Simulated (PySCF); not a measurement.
```xyz
8
charge 0, multiplicity 1
Si   -0.3646    0.5747    0.2991
H    -1.0850   -0.7125    0.1577
H    -1.1484    1.7196   -0.2222
N    -0.0852    0.7814    1.9743
Se    1.4523    0.5821   -1.0991
H     0.1375   -0.0227    2.5389
H     0.3954    1.6009    2.3110
H     1.9850   -0.6770   -0.5618
```

What structure does this define?

Formula H5NSeSi. This geometry has C1 symmetry. Coordination, clear cases only: 1 Si tetrahedral; 1 Se bent.

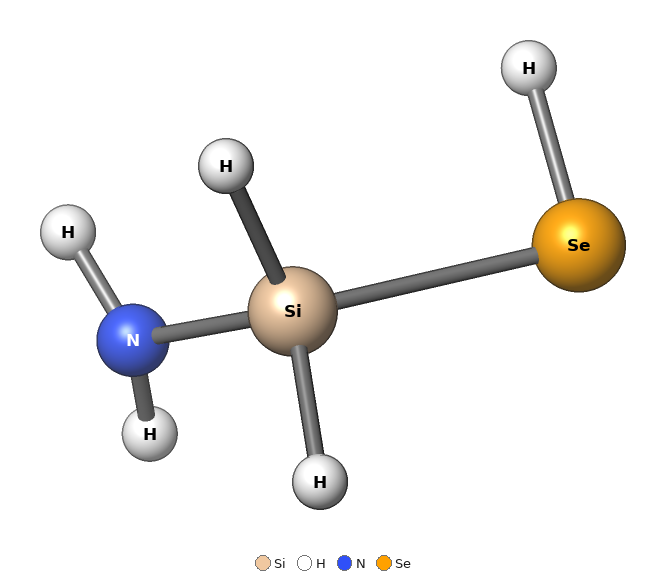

Figure made from data computed with PySCF.

Time and hardware: a run of the PBE0-D4/def2-TZVP vibrational analysis behind this (8 atoms in its input) took 2.7 min of wall time on 4 threads of Arm Neoverse V2. The host was shared with other jobs, which can slow a run.
